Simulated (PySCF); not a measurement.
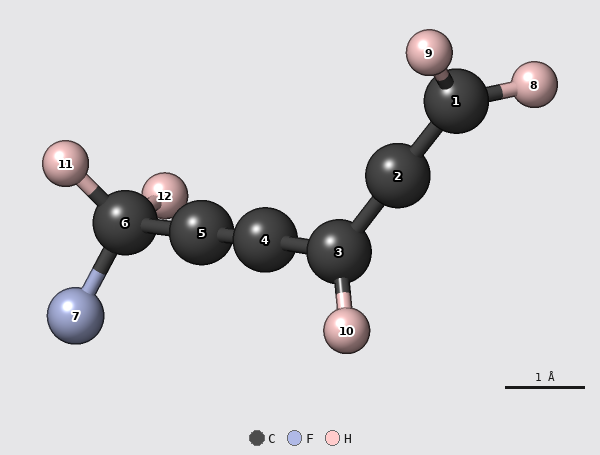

*The input geometry (ball-and-stick view, seen at a tilt; atoms are numbered from 1 in the order of the input).*

Bond lengths as drawn: C–C 1.21 to 1.46 Å, C–F 1.37 Å and C–H 1.10 Å.

# Core-level calculation, with input and output: C6H5F

C6H5F, SMILES C=C=CC#CCF, computed with delta-SCF UKS PBE, pcX-2 on the ionised atom, pcseg-1 elsewhere, spin-free X2C (PySCF 2.14.0).

Figures and captions count atoms from 1; the log counts them from 0 in places.

The input
```
{"job": {"kind": "xps", "xc": "PBE"}, "charge": 0, "multiplicity": 1}
C      2.943682    -0.066841    -1.199162
C      2.036043    -0.323225    -0.298796
C      1.130197    -0.589078     0.622591
C     -0.239856    -0.211834     0.546609
C     -1.414852     0.093610     0.515441
C     -2.821177     0.469637     0.467259
F     -3.500849     0.065842     1.587114
H      3.141180    -0.764625    -2.020712
H      3.535480     0.854944    -1.163589
H      1.442674    -1.139121     1.521083
H     -2.912803     1.566672     0.375647
H     -3.300572     0.016646    -0.418908
```

The first line tells a small driver script what to run in PySCF; the rest is the geometry in Å.

Run on 1 CPU thread, shared host.

Launched with:
```bash
OMP_NUM_THREADS=1 python <driver script> task.json out
```

What the program printed
```
ground state, core basis on atom 0 (C), 154 functions
  cycle   1  E = -331.01504063  |g| = 5.49e-01
  cycle   2  E = -330.94919656  |g| = 8.14e-01
  cycle   3  E = -331.07845529  |g| = 1.66e-01
  cycle   4  E = -331.08356797  |g| = 7.06e-02
  cycle   5  E = -331.08444114  |g| = 4.05e-02
  cycle   6  E = -331.08484428  |g| = 1.10e-02
  cycle   7  E = -331.08487443  |g| = 3.85e-03
  cycle   8  E = -331.08487886  |g| = 6.88e-04
  cycle   9  E = -331.08487922  |g| = 2.48e-04
  E(ground) = -331.08444638 Eh
hole in C 1s of atom 0
  cycle   1  E = -319.85476804  |g| = 1.52e+00
[... 115 cycles left out ...]
  cycle   3  E = -299.72940136  |g| = 2.38e+00
  cycle   4  E = -305.47171343  |g| = 6.94e-01
  cycle   5  E = -305.52052437  |g| = 6.29e-01
  cycle   6  E = -305.69398800  |g| = 2.56e-01
  cycle   7  E = -305.72233426  |g| = 1.27e-01
  cycle   8  E = -305.73154674  |g| = 3.12e-02
  cycle   9  E = -305.73185610  |g| = 2.38e-02
  cycle  10  E = -305.73216739  |g| = 5.25e-03
  cycle  11  E = -305.73218005  |g| = 1.79e-03
  cycle  12  E = -305.73218019  |g| = 4.06e-04
  E(ion) = -305.73187415 Eh   <S^2> = 0.7551   hole on atom = 1.000   binding energy = 691.245 eV
```

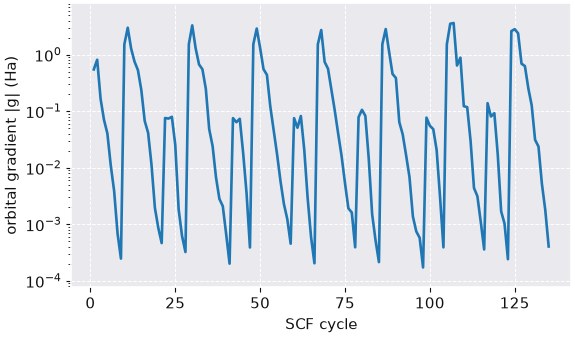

*Convergence of the self-consistent field: orbital gradient |g| against the SCF cycle.*

All cycles printed in the log are drawn one after another.

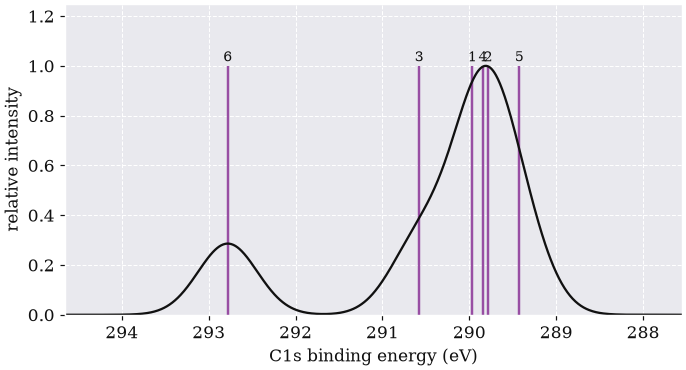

*C1s binding energies by ΔSCF of the atoms computed, labelled by atom number, with a Gaussian envelope of 0.8 eV full width.*

They run from 289.42 eV (atom 5) to 292.78 eV (atom 6).

Results in brief

- outcome: converged
- wall time: 23 s
- peak memory: 0.56 GiB

Hardware used: one thread of Arm Neoverse V2. The machine was shared with other jobs.
